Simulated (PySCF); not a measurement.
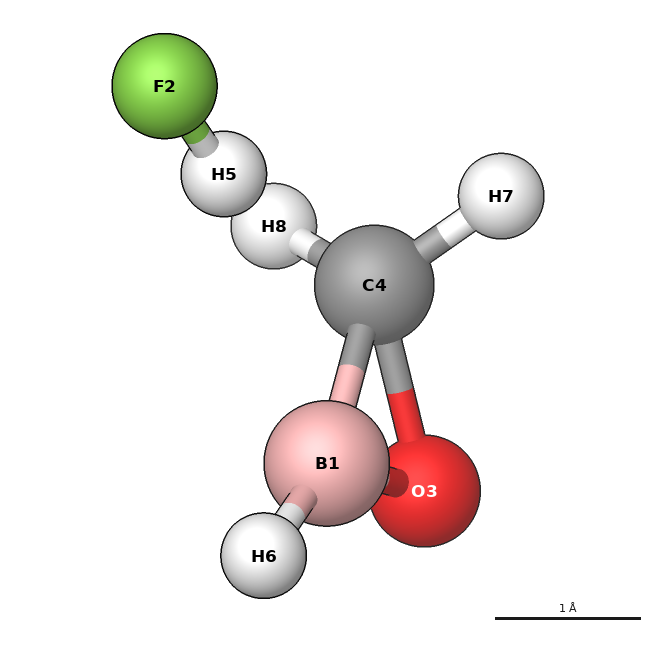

The geometry was computed by an optimisation with PBE0-D4/def2-TZVP. No frequency run is at hand to confirm it as a minimum.

List the bonds and their lengths.

```tsv
bond	length (Å)
B1–O3	1.320
B1–C4	1.531
B1–H6	1.181
F2–H5	0.933
O3–C4	1.491
C4–H7	1.086
C4–H8	1.086
```

A run of the PBE0-D4/def2-TZVP calculation behind this (8 atoms in its input) took 6 min on 4 threads of Arm Neoverse V2. The host was shared with other jobs.
